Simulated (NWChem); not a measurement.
# SiF$_{2}$: excited-state calculation (part 1 of 4)

System: SiF$_{2}$, SMILES F[Si]F.
Method: TDA (revPBE)/6-31+G*, RKS, dispersion D3(BJ) (NWChem 7.3.0).

The geometry comes from this level: PBE0-D4/def2-TZVP.

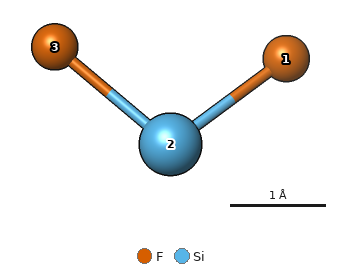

The structure as given in the input (ball-and-stick view, seen at a tilt; atoms are numbered from 1 in the order of the input). Bond lengths as drawn: F–Si 1.60 Å.

## Input file
```
start sp
memory total 2200 mb
charge 0
geometry units angstroms noautosym nocenter noautoz
  F      0.166300     1.246800     0.229400
  Si    -0.594900    -0.046400    -0.330100
  F      0.428600    -1.200400     0.100700
end
basis cartesian
  F library 6-31+G*
  Si library 6-31+G*
end
dft
  xc revpbe cpbe96
  disp vdw 4
  grid fine
  convergence energy 1e-06
  mulliken
end
tddft
  cis
  nroots 2
  notriplet
  cdspectrum
end
task tddft energy
```

Run on 1 thread of AMD EPYC (Zen 3), 24 GiB of memory available, shared host.

Run as:
```bash
nwchem sp.nw > sp.out
```

## What the program printed
```
Northwest Computational Chemistry Package (NWChem) 7.3.0
             --------------------------------------------------------

           Job information
           ---------------

    nwchem branch   = 7.3.0
    use scalapack   = T
    input           = sp.nw
    prefix          = sp.
    data base       = ./sp.db
    status          = startup
    nproc           =        1

           Memory information
           ------------------

    heap     =     72089594 doubles =      550.0 Mbytes
    stack    =     72089599 doubles =      550.0 Mbytes
    global   =    144179200 doubles =     1100.0 Mbytes (distinct from heap & stack)
    total    =    288358393 doubles =     2200.0 Mbytes
    verify   = yes
    hardfail = no

           Directory information
           ---------------------

  0 permanent = .
  0 scratch   = .

                                NWChem Input Module
                                -------------------

 Scaling coordinates for geometry "geometry" by  1.889725989
 (inverse scale =  0.529177249)

                             Geometry "geometry" -> ""
                             -------------------------

 Output coordinates in angstroms (scale by  1.889725989 to convert to a.u.)

  No.       Tag          Charge          X              Y              Z
 ---- ---------------- ---------- -------------- -------------- --------------
    1 F                    9.0000     0.16630000     1.24680000     0.22940000
    2 Si                  14.0000    -0.59490000    -0.04640000    -0.33010000
    3 F                    9.0000     0.42860000    -1.20040000     0.10070000

      Atomic Mass
      -----------

      F                 18.998400
      Si                27.976930

 Effective nuclear repulsion energy (a.u.)     100.6584208962

            Nuclear Dipole moment (a.u.)
            ----------------------------
        X                 Y               Z
 ---------------- ---------------- ----------------
    -5.6209899530    -0.4384164294    -3.1189927442

            XYZ format geometry
            -------------------
     3
 geometry
 F                     0.16630000     1.24680000     0.22940000
 Si                   -0.59490000    -0.04640000    -0.33010000
 F                     0.42860000    -1.20040000     0.10070000

 ==============================================================================
                                internuclear distances
 ------------------------------------------------------------------------------
       center one      |      center two      | atomic units |  angstroms
 ------------------------------------------------------------------------------
    2 Si               |   1 F                |     3.02641  |     1.60151
    3 F                |   2 Si               |     3.02643  |     1.60152
 ------------------------------------------------------------------------------
                         number of included internuclear distances:          2
 ==============================================================================

 ==============================================================================
                                 internuclear angles
 ------------------------------------------------------------------------------
        center 1       |       center 2       |       center 3       |  degrees
 ------------------------------------------------------------------------------
    1 F                |   2 Si               |   3 F                |   100.61
 ------------------------------------------------------------------------------
                            number of included internuclear angles:          1
 ==============================================================================

                      Basis "ao basis" -> "" (cartesian)
                      -----
  [basis functions not shown]

 Summary of "ao basis" -> "" (cartesian)
 ------------------------------------------------------------------------------
       Tag                 Description            Shells   Functions and Types
 ---------------- ------------------------------  ------  ---------------------
 F                          6-31+G*                  8       19   4s3p1d
 Si                         6-31+G*                 10       23   5s4p1d

  pbe96 is a nonlocal functional; adding pw91lda local functional.

                                 NWChem DFT Module
                                 -----------------

 Summary of "ao basis" -> "ao basis" (cartesian)
 ------------------------------------------------------------------------------
       Tag                 Description            Shells   Functions and Types
 ---------------- ------------------------------  ------  ---------------------
 F                          6-31+G*                  8       19   4s3p1d
 Si                         6-31+G*                 10       23   5s4p1d

  Caching 1-el integrals

            General Information
            -------------------
          SCF calculation type: DFT
          Wavefunction type:  closed shell.
          No. of atoms     :     3
          No. of electrons :    32
           Alpha electrons :    16
            Beta electrons :    16
          Charge           :     0
          Spin multiplicity:     1
          Use of symmetry is: off; symmetry adaption is: off
          Maximum number of iterations:  50
          AO basis - number of functions:    61
                     number of shells:    26
          Convergence on energy requested:  1.00D-06
          Convergence on density requested:  1.00D-05
          Convergence on gradient requested:  5.00D-04

              XC Information
              --------------
                        RevPBE Exchange Functional  1.000
            Perdew 1991 LDA Correlation Functional  1.000 local
           PerdewBurkeErnz. Correlation Functional  1.000 non-local

             Grid Information
             ----------------
          Grid used for XC integration:  fine
          Radial quadrature: Mura-Knowles
          Angular quadrature: Lebedev.
          Tag              B.-S. Rad. Rad. Pts. Rad. Cut. Ang. Pts.
          ---              ---------- --------- --------- ---------
          F                   0.50       70          10.0       590
          Si                  1.10      123          10.0       770
          Grid pruning is: on
          Number of quadrature shells:   263
          Spatial weights used:  Erf1

          Convergence Information
          -----------------------
          Convergence aids based upon iterative change in
          total energy or number of iterations.
          Levelshifting, if invoked, occurs when the
          HOMO/LUMO gap drops below (HL_TOL):  1.00D-02
          DIIS, if invoked, will attempt to extrapolate
          using up to (NFOCK): 10 stored Fock matrices.

                    Damping( 0%)  Levelshifting(0.5)       DIIS
                  --------------- ------------------- ---------------
          dE  on:    start            ASAP                start
          dE off:    2 iters         50 iters            50 iters

      Screening Tolerance Information
      -------------------------------
          Density screening/tol_rho:  1.00D-10
          AO Gaussian exp screening on grid/accAOfunc:  14
          CD Gaussian exp screening on grid/accCDfunc:  20
          XC Gaussian exp screening on grid/accXCfunc:  20
          Schwarz screening/accCoul:  1.00D-08

      Dispersion Parameters
      ---------------------

           DFT-D3BJ Model
          s6 scale factor  :        1.000000000000
          s8 scale factor  :        2.355000000000
          a1 parameter     :        0.523800000000
          a2 parameter     :        3.501600000000
              vdW contrib  :       -0.002706065269

      Superposition of Atomic Density Guess
      -------------------------------------

 Sum of atomic energies:        -487.57428977

      Non-variational initial energy
      ------------------------------

 Total energy =    -487.819827
 1-e energy   =    -878.805954
 2-e energy   =     290.327706
 HOMO         =      -0.314659
 LUMO         =      -0.032141

   Time after variat. SCF:      0.2

     ---------------------------------------------
      Total Density - Mulliken Population Analysis
     ---------------------------------------------

    Atom       Charge   Shell Charges
 -----------   ------   -------------------------------------------------------
    1 F    9     9.52   2.00  1.01  3.49  0.81  2.10 -0.07  0.06  0.12
    2 Si  14    12.96   2.00  2.00  5.97  1.11  0.64  0.97  0.10  0.03  0.01  0.14
    3 F    9     9.52   2.00  1.01  3.49  0.81  2.10 -0.07  0.06  0.12
   Time prior to 1st pass:      0.2

 Grid_pts file          = ./sp.gridpts.0
 Record size in doubles =  12289        No. of grid_pts per rec  =   3070
 Max. records in memory =     74        Max. recs in file   = *********

           Memory utilization after 1st SCF pass:
           Heap Space remaining (MW):       37.62            37622866
          Stack Space remaining (MW):       72.09            72089132

   convergence    iter        energy       DeltaE   RMS-Dens  Diis-err    time
 ---------------- ----- ----------------- --------- --------- ---------  ------
 d= 0,ls=0.0,diis     1   -489.0381807846 -5.90D+02  2.80D-02  8.48D-01     0.7
 d= 0,ls=0.0,diis     2   -488.6662406398  3.72D-01  1.77D-02  5.18D+00     1.1
 d= 0,ls=0.0,diis     3   -489.1319112254 -4.66D-01  1.89D-03  6.39D-03     1.5
 d= 0,ls=0.0,diis     4   -489.1324346946 -5.23D-04  7.46D-04  1.18D-03     2.0
 d= 0,ls=0.0,diis     5   -489.1325756456 -1.41D-04  7.07D-05  5.43D-06     2.4
 d= 0,ls=0.0,diis     6   -489.1325761404 -4.95D-07  3.59D-06  1.88D-08     2.8

         Total DFT energy =     -489.132576140354
      One electron energy =     -879.769092217657
           Coulomb energy =      331.659719094712
    Exchange-Corr. energy =      -41.678917848300
 Nuclear repulsion energy =      100.658420896160

    Dispersion correction =       -0.002706065269

 Numeric. integr. density =       32.000000396075

     Total iterative time =      2.5s

                       DFT Final Molecular Orbital Analysis
                       ------------------------------------

 Vector    1  Occ=2.000000D+00  E=-6.553004D+01
              MO Center= -5.9D-01, -4.6D-02, -3.3D-01, r^2= 4.7D-03
   Bfn.  Coefficient  Atom+Function         Bfn.  Coefficient  Atom+Function
  ----- ------------  ---------------      ----- ------------  ---------------
    20      0.996589  2 Si s                 25     -0.029934  2 Si s

 Vector    2  Occ=2.000000D+00  E=-2.431487D+01
              MO Center=  4.3D-01, -1.2D+00,  1.0D-01, r^2= 1.3D-02
   Bfn.  Coefficient  Atom+Function         Bfn.  Coefficient  Atom+Function
  ----- ------------  ---------------      ----- ------------  ---------------
    43      0.992778  3 F  s

 Vector    3  Occ=2.000000D+00  E=-2.431482D+01
              MO Center=  1.7D-01,  1.2D+00,  2.3D-01, r^2= 1.3D-02
   Bfn.  Coefficient  Atom+Function         Bfn.  Coefficient  Atom+Function
  ----- ------------  ---------------      ----- ------------  ---------------
     1      0.992777  1 F  s

 Vector    4  Occ=2.000000D+00  E=-5.142656D+00
              MO Center= -5.9D-01, -4.6D-02, -3.3D-01, r^2= 1.1D-01
   Bfn.  Coefficient  Atom+Function         Bfn.  Coefficient  Atom+Function
  ----- ------------  ---------------      ----- ------------  ---------------
    21      1.023784  2 Si s                 20     -0.267751  2 Si s
    25      0.081031  2 Si s                 29     -0.029664  2 Si s

 Vector    5  Occ=2.000000D+00  E=-3.551762D+00
              MO Center= -5.9D-01, -4.6D-02, -3.3D-01, r^2= 1.0D-01
   Bfn.  Coefficient  Atom+Function         Bfn.  Coefficient  Atom+Function
  ----- ------------  ---------------      ----- ------------  ---------------
    24      0.865830  2 Si pz                22     -0.472929  2 Si px
    23     -0.096225  2 Si py                28      0.029253  2 Si pz

 Vector    6  Occ=2.000000D+00  E=-3.549416D+00
              MO Center= -5.9D-01, -4.6D-02, -3.3D-01, r^2= 1.0D-01
   Bfn.  Coefficient  Atom+Function         Bfn.  Coefficient  Atom+Function
  ----- ------------  ---------------      ----- ------------  ---------------
    23      0.983593  2 Si py                22     -0.105420  2 Si px
    24      0.051731  2 Si pz                27      0.035684  2 Si py

 Vector    7  Occ=2.000000D+00  E=-3.544922D+00
              MO Center= -6.0D-01, -4.7D-02, -3.3D-01, r^2= 1.0D-01
   Bfn.  Coefficient  Atom+Function         Bfn.  Coefficient  Atom+Function
  ----- ------------  ---------------      ----- ------------  ---------------
    22      0.864419  2 Si px                24      0.479652  2 Si pz
    23      0.067421  2 Si py                26      0.029734  2 Si px

 Vector    8  Occ=2.000000D+00  E=-1.123064D+00
              MO Center=  2.3D-01,  1.7D-02,  1.3D-01, r^2= 1.6D+00
   Bfn.  Coefficient  Atom+Function         Bfn.  Coefficient  Atom+Function
  ----- ------------  ---------------      ----- ------------  ---------------
     2      0.357595  1 F  s                 44      0.357926  3 F  s
     6      0.333575  1 F  s                 48      0.333880  3 F  s
     1     -0.159407  1 F  s                 43     -0.159552  3 F  s
    25      0.140673  2 Si s                 21     -0.082930  2 Si s
    29      0.070537  2 Si s                 26      0.052534  2 Si px

 Vector    9  Occ=2.000000D+00  E=-1.101976D+00
              MO Center=  2.4D-01,  1.9D-02,  1.3D-01, r^2= 1.7D+00
   Bfn.  Coefficient  Atom+Function         Bfn.  Coefficient  Atom+Function
  ----- ------------  ---------------      ----- ------------  ---------------
     2      0.371914  1 F  s                 44     -0.371602  3 F  s
     6      0.343229  1 F  s                 48     -0.342938  3 F  s
     1     -0.164420  1 F  s                 43      0.164281  3 F  s
    27      0.085318  2 Si py                23     -0.064148  2 Si py
    38      0.057412  2 Si dxy                4     -0.039793  1 F  py

 Vector   10  Occ=2.000000D+00  E=-5.117056D-01
              MO Center=  1.5D-01,  1.1D-02,  8.1D-02, r^2= 2.0D+00
   Bfn.  Coefficient  Atom+Function         Bfn.  Coefficient  Atom+Function
  ----- ------------  ---------------      ----- ------------  ---------------
    25      0.471022  2 Si s                  4     -0.310866  1 F  py
    46      0.282588  3 F  py                45     -0.213618  3 F  px
    21     -0.207541  2 Si s                  8     -0.173475  1 F  py
    29      0.168489  2 Si s                  6     -0.157738  1 F  s
    48     -0.157759  3 F  s                 50      0.157688  3 F  py

 Vector   11  Occ=2.000000D+00  E=-4.468078D-01
              MO Center=  2.7D-01,  2.1D-02,  1.5D-01, r^2= 2.1D+00
   Bfn.  Coefficient  Atom+Function         Bfn.  Coefficient  Atom+Function
  ----- ------------  ---------------      ----- ------------  ---------------
    45      0.332725  3 F  px                 4     -0.288426  1 F  py
    27      0.286200  2 Si py                 3     -0.275991  1 F  px
    46     -0.240851  3 F  py                49      0.185279  3 F  px
     5     -0.182805  1 F  pz                 8     -0.155718  1 F  py
     7     -0.154742  1 F  px                47      0.154972  3 F  pz

 Vector   12  Occ=2.000000D+00  E=-4.168790D-01
              MO Center=  2.1D-01,  1.6D-02,  1.2D-01, r^2= 2.0D+00
   Bfn.  Coefficient  Atom+Function         Bfn.  Coefficient  Atom+Function
  ----- ------------  ---------------      ----- ------------  ---------------
     5      0.373774  1 F  pz                47      0.374021  3 F  pz
     9      0.236242  1 F  pz                51      0.236398  3 F  pz
     3     -0.204161  1 F  px                45     -0.204296  3 F  px
    28      0.189245  2 Si pz                 7     -0.129039  1 F  px
    49     -0.129124  3 F  px                26     -0.103368  2 Si px
```

The NWChem run behind this (3 atoms in its input) needed 9.6 s of wall time on one thread of AMD EPYC 7B13 (Zen 3). The machine was shared with other jobs.
